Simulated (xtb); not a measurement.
**Geometry relaxation of C7H5N (part 1 of 3)**

System: C7H5N, SMILES N#Cc1ccccc1.
Method: GFN2-xTB (xtb 6.7.1 later snapshot).

The geometry comes from this level: GFN2-xTB.

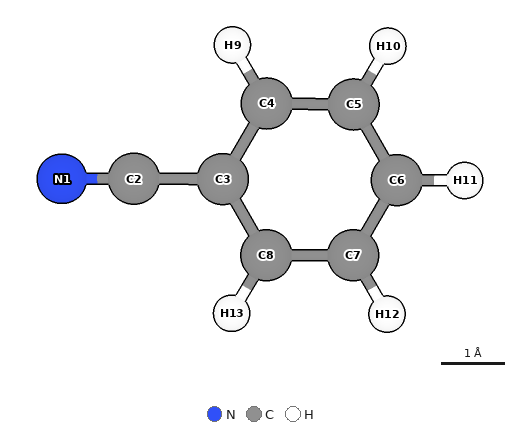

Figure 1. The input geometry (ball-and-stick view, seen on its broad side; atoms are numbered from 1 in the order of the input). Bond lengths as drawn: C–C 1.38 to 1.41 Å, C–H 1.08 Å and C–N 1.15 Å.

The input (input.xyz):
```
13
C7H5N
N      1.08805000    -1.36428000     3.16646000
C      0.74093000    -0.92786000     2.16486000
C      0.31618000    -0.39485000     0.92528000
C     -0.50961000     0.72966000     0.89655000
C     -0.92048000     1.24210000    -0.31878000
C     -0.51452000     0.64275000    -1.50161000
C      0.30662000    -0.47364000    -1.47309000
C      0.72551000    -0.99714000    -0.26458000
H     -0.82028000     1.18738000     1.82430000
H     -1.55973000     2.11191000    -0.34631000
H     -0.83962000     1.04772000    -2.44828000
H      0.62147000    -0.93760000    -2.39581000
H      1.36549000    -1.86614000    -0.22901000
```

Run on 1 thread of Arm Neoverse V1, 24 GiB of memory available, shared host.

Launch command:
```bash
xtb input.xyz -o vtight --parallel 1 | tee out.txt
```

Log:
```
* xtb version 6.7.1
   ID    Z sym.   atoms
    1    7 N      1
    2    6 C      2-8
    3    1 H      9-13

           -------------------------------------------------
          |                Calculation Setup                |
           -------------------------------------------------

          program call               : xtb input.xyz -o vtight --parallel 1
          coordinate file            : input.xyz
          omp threads                :                     1

           -------------------------------------------------
          |                 G F N 2 - x T B                 |
           -------------------------------------------------

      * Hamiltonian:
        H0-scaling (s, p, d)           1.850000    2.230000    2.230000
        zeta-weighting                 0.500000
      * Dispersion:
        s8                             2.700000
        a1                             0.520000
        a2                             5.000000
        s9                             5.000000
      * Repulsion:
        kExp                           1.500000    1.000000
        rExp                           1.000000
      * Coulomb:
        alpha                          2.000000
        third order                    shell-resolved
        anisotropic                    true
        a3                             3.000000
        a5                             4.000000
        cn-shift                       1.200000
        cn-exp                         4.000000
        max-rad                        5.000000

          ...................................................
          :                      SETUP                      :
          :.................................................:
          :  # basis functions                  37          :
          :  # atomic orbitals                  37          :
          :  # shells                           21          :
          :  # electrons                        38          :
          :  max. iterations                   250          :
          :  Hamiltonian                  GFN2-xTB          :
          :  restarted?                      false          :
          :  GBSA solvation                  false          :
          :  PC potential                    false          :
          :  electronic temp.          300.0000000     K    :
          :  accuracy                    1.0000000          :
          :  -> integral cutoff          0.2500000E+02      :
          :  -> integral neglect         0.1000000E-07      :
          :  -> SCF convergence          0.1000000E-05 Eh   :
          :  -> wf. convergence          0.1000000E-03 e    :
          :  Broyden damping             0.4000000          :
          :  net charge                          0          :
          :  unpaired electrons                  0          :
          ...................................................

 iter      E             dE          RMSdq      gap      omega  full diag
   1    -20.7944835 -0.207945E+02  0.538E+00    3.92       0.0  T
   2    -20.8005856 -0.610212E-02  0.348E+00    4.12       1.0  T
   3    -20.7751395  0.254461E-01  0.240E+00    3.77       1.0  T
   4    -20.8240116 -0.488721E-01  0.356E-01    4.01       1.0  T
   5    -20.8245810 -0.569464E-03  0.823E-02    3.97       1.0  T
   6    -20.8246221 -0.410709E-04  0.391E-02    3.97       1.0  T
   7    -20.8246242 -0.210481E-05  0.160E-02    3.97       1.7  T
   8    -20.8246247 -0.478759E-06  0.487E-03    3.98       5.7  T
   9    -20.8246249 -0.218550E-06  0.158E-03    3.98      17.6  T
  10    -20.8246249 -0.314440E-09  0.597E-04    3.98      46.5  T
  11    -20.8246249 -0.218994E-08  0.229E-04    3.98     121.1  T

   *** convergence criteria satisfied after 11 iterations ***

         #    Occupation            Energy/Eh            Energy/eV
      -------------------------------------------------------------
         1        2.0000           -0.6706893             -18.2504
       ...           ...                  ...                  ...
        13        2.0000           -0.4819992             -13.1159
        14        2.0000           -0.4756001             -12.9417
        15        2.0000           -0.4592195             -12.4960
        16        2.0000           -0.4433154             -12.0632
        17        2.0000           -0.4291561             -11.6779
        18        2.0000           -0.4236072             -11.5269
        19        2.0000           -0.4216397             -11.4734 (HOMO)
        20                         -0.2755295              -7.4975 (LUMO)
        21                         -0.2465811              -6.7098
        22                         -0.2074872              -5.6460
        23                         -0.1755547              -4.7771
        24                         -0.0905985              -2.4653
       ...                                ...                  ...
        37                          1.1691255              31.8135
      -------------------------------------------------------------
                  HL-Gap            0.1461102 Eh            3.9759 eV
             Fermi-level           -0.3485846 Eh           -9.4855 eV

 SCC (total)                   0 d,  0 h,  0 min,  0.007 sec
 SCC setup                      ...        0 min,  0.000 sec (  1.105%)
 Dispersion                     ...        0 min,  0.000 sec (  1.066%)
 classical contributions        ...        0 min,  0.000 sec (  0.142%)
 integral evaluation            ...        0 min,  0.001 sec ( 12.798%)
 iterations                     ...        0 min,  0.004 sec ( 55.795%)
 molecular gradient             ...        0 min,  0.002 sec ( 26.943%)
 printout                       ...        0 min,  0.000 sec (  1.757%)

         :::::::::::::::::::::::::::::::::::::::::::::::::::::
         ::                     SUMMARY                     ::
         :::::::::::::::::::::::::::::::::::::::::::::::::::::
         :: total energy             -20.399824496887 Eh    ::
         :: gradient norm              0.000855875193 Eh/a0 ::
         :: HOMO-LUMO gap              3.975860667761 eV    ::
         ::.................................................::
         :: SCC energy               -20.824615110463 Eh    ::
         :: -> isotropic ES            0.008566802337 Eh    ::
         :: -> anisotropic ES          0.001839110133 Eh    ::
         :: -> anisotropic XC          0.027240347557 Eh    ::
         :: -> dispersion             -0.010184397399 Eh    ::
         :: repulsion energy           0.424790613576 Eh    ::
         :: add. restraining           0.000000000000 Eh    ::
         :: total charge              -0.000000000000 e     ::
         :::::::::::::::::::::::::::::::::::::::::::::::::::::

      -----------------------------------------------------------
     |                   =====================                   |
     |                        A N C O P T                        |
     |                   =====================                   |
     |               Approximate Normal Coordinate               |
     |                Rational Function Optimizer                |
      -----------------------------------------------------------

          ...................................................
          :                      SETUP                      :
          :.................................................:
          :   optimization level         verytight          :
          :   max. optcycles                   260          :
          :   ANC micro-cycles                  20          :
          :   degrees of freedom                33          :
          :.................................................:
          :   RF solver                   davidson          :
          :   write xtbopt.log                true          :
          :   linear?                        false          :
          :   energy convergence         0.1000000E-06 Eh   :
          :   grad. convergence          0.2000000E-03 Eh/α :
          :   maximum RF displ.          1.0000000          :
          :   Hlow (freq-cutoff)         0.1000000E-01      :
          :   Hmax (freq-cutoff)         5.0000000          :
          :   S6 in model hess.         20.0000000          :
          ...................................................

generating ANC from exact Hessian ...
Using Lindh-Hessian (1995)
 Shifting diagonal of input Hessian by    9.7264980897272969E-003
 Lowest  eigenvalues of input Hessian
    0.000000    0.000000    0.000000    0.000000    0.000000    0.000000
    0.010000    0.023081    0.024741    0.032239    0.035938    0.036356
    0.074775    0.078623    0.101049    0.107713    0.109097    0.112780
 Highest eigenvalues
    1.562651    1.616539    1.905663    2.000018    2.020173    2.630513

........................................................................
.............................. CYCLE    1 ..............................
........................................................................

 iter      E             dE          RMSdq      gap      omega  full diag
   1    -20.8246249 -0.208246E+02  0.595E-05    3.98       0.0  T
   2    -20.8246249 -0.106581E-12  0.366E-05    3.98     757.2  T
   3    -20.8246249 -0.806466E-12  0.985E-06    3.98    2815.5  T
     SCC iter.                  ...        0 min,  0.001 sec
     gradient                   ...        0 min,  0.002 sec
 * total energy  :   -20.3998245 Eh     change       -0.3652119E-09 Eh
   gradient norm :     0.0008560 Eh/α   predicted     0.0000000E+00 (-100.00%)
   displ. norm   :     0.0055108 α      lambda       -0.1057170E-05
   maximum displ.:     0.0033304 α      in ANC's #6, #2, #10, ...

........................................................................
.............................. CYCLE    2 ..............................
........................................................................

 iter      E             dE          RMSdq      gap      omega  full diag
   1    -20.8247000 -0.208247E+02  0.111E-02    3.98       0.0  T
   2    -20.8247000 -0.161732E-07  0.628E-03    3.98       4.4  T
   3    -20.8247000  0.297701E-07  0.169E-03    3.98      16.4  T
   4    -20.8247000 -0.385784E-07  0.290E-04    3.98      95.5  T
   5    -20.8247000 -0.184688E-09  0.165E-04    3.98     168.2  T
     SCC iter.                  ...        0 min,  0.002 sec
     gradient                   ...        0 min,  0.002 sec
 * total energy  :   -20.3998253 Eh     change       -0.7924244E-06 Eh
   gradient norm :     0.0004195 Eh/α   predicted    -0.5276997E-06 ( -33.41%)
   displ. norm   :     0.0187710 α      lambda       -0.2292699E-05
   maximum displ.:     0.0140392 α      in ANC's #1, #6, #10, ...

........................................................................
.............................. CYCLE    3 ..............................
........................................................................

 iter      E             dE          RMSdq      gap      omega  full diag
   1    -20.8248170 -0.208248E+02  0.451E-02    3.98       0.0  T
   2    -20.8248173 -0.324934E-06  0.250E-02    3.97       1.1  T
   3    -20.8248173  0.340665E-07  0.360E-03    3.98       7.7  T
   4    -20.8248175 -0.170286E-06  0.980E-04    3.97      28.3  T
   5    -20.8248175 -0.150941E-08  0.522E-04    3.98      53.1  T
     SCC iter.                  ...        0 min,  0.002 sec
     gradient                   ...        0 min,  0.002 sec
 * total energy  :   -20.3998213 Eh     change        0.3985701E-05 Eh
   gradient norm :     0.0015998 Eh/α   predicted    -0.1147766E-05 (-128.80%)
   displ. norm   :     0.0119433 α      lambda       -0.6281226E-05
   maximum displ.:     0.0096638 α      in ANC's #1, #6, #8, ...

........................................................................
.............................. CYCLE    4 ..............................
........................................................................

 iter      E             dE          RMSdq      gap      omega  full diag
   1    -20.8247064 -0.208247E+02  0.302E-02    3.98       0.0  T
   2    -20.8247066 -0.150506E-06  0.168E-02    3.98       1.7  T
   3    -20.8247065  0.492591E-07  0.299E-03    3.98       9.3  T
   4    -20.8247066 -0.114189E-06  0.671E-04    3.98      41.3  T
   5    -20.8247066 -0.113008E-08  0.249E-04    3.98     111.2  T
     SCC iter.                  ...        0 min,  0.002 sec
     gradient                   ...        0 min,  0.002 sec
 * total energy  :   -20.3998261 Eh     change       -0.4760995E-05 Eh
   gradient norm :     0.0002582 Eh/α   predicted    -0.3139900E-05 ( -34.05%)
   displ. norm   :     0.0017919 α      lambda       -0.1397975E-06
   maximum displ.:     0.0010602 α      in ANC's #6, #8, #5, ...

........................................................................
.............................. CYCLE    5 ..............................
........................................................................

 iter      E             dE          RMSdq      gap      omega  full diag
   1    -20.8246744 -0.208247E+02  0.415E-03    3.98       0.0  T
   2    -20.8246744 -0.192105E-08  0.236E-03    3.98      11.8  T
   3    -20.8246744  0.542970E-08  0.710E-04    3.98      39.1  T
   4    -20.8246744 -0.676484E-08  0.126E-04    3.98     220.4  T
     SCC iter.                  ...        0 min,  0.002 sec
     gradient                   ...        0 min,  0.002 sec
 * total energy  :   -20.3998262 Eh     change       -0.1412853E-06 Eh
   gradient norm :     0.0001501 Eh/α   predicted    -0.7185636E-07 ( -49.14%)
   displ. norm   :     0.0036266 α      lambda       -0.1411985E-06
   maximum displ.:     0.0030006 α      in ANC's #6, #5, #20, ...

........................................................................
.............................. CYCLE    6 ..............................
........................................................................

 iter      E             dE          RMSdq      gap      omega  full diag
   1    -20.8246839 -0.208247E+02  0.859E-03    3.98       0.0  T
   2    -20.8246839 -0.100284E-07  0.479E-03    3.98       5.8  T
   3    -20.8246839  0.187539E-08  0.660E-04    3.98      42.0  T
   4    -20.8246839 -0.644809E-08  0.175E-04    3.98     158.5  T
     SCC iter.                  ...        0 min,  0.002 sec
     gradient                   ...        0 min,  0.002 sec
 * total energy  :   -20.3998263 Eh     change       -0.1375156E-06 Eh
   gradient norm :     0.0000686 Eh/α   predicted    -0.7021253E-07 ( -48.94%)
   displ. norm   :     0.0019444 α      lambda       -0.3439549E-07
   maximum displ.:     0.0017423 α      in ANC's #6, #5, #20, ...

........................................................................
.............................. CYCLE    7 ..............................
........................................................................

 iter      E             dE          RMSdq      gap      omega  full diag
   1    -20.8246824 -0.208247E+02  0.448E-03    3.98       0.0  T
   2    -20.8246824 -0.257997E-08  0.250E-03    3.98      11.1  T
   3    -20.8246824  0.589313E-09  0.360E-04    3.98      77.0  T
   4    -20.8246824 -0.180761E-08  0.965E-05    3.98     287.3  T
     SCC iter.                  ...        0 min,  0.002 sec
     gradient                   ...        0 min,  0.002 sec
 * total energy  :   -20.3998264 Eh     change       -0.2613487E-07 Eh
   gradient norm :     0.0000222 Eh/α   predicted    -0.1641371E-07 ( -37.20%)
   displ. norm   :     0.0004110 α      lambda       -0.5532286E-10
   maximum displ.:     0.0002552 α      in ANC's #1, #6, #2, ...

   *** GEOMETRY OPTIMIZATION CONVERGED AFTER 7 ITERATIONS ***

------------------------------------------------------------------------
 total energy gain   :        -0.0000019 Eh       -0.0012 kcal/mol
 total RMSD          :         0.0050138 a0        0.0027 Å
 total power (kW/mol):        -0.0007025 (step)   -0.1378 (real)
------------------------------------------------------------------------
```

Cost: the xtb run behind this (13 atoms in its input) needed 0.07 s on one thread of Arm Neoverse V1. The machine was shared with other jobs, which can slow a run.
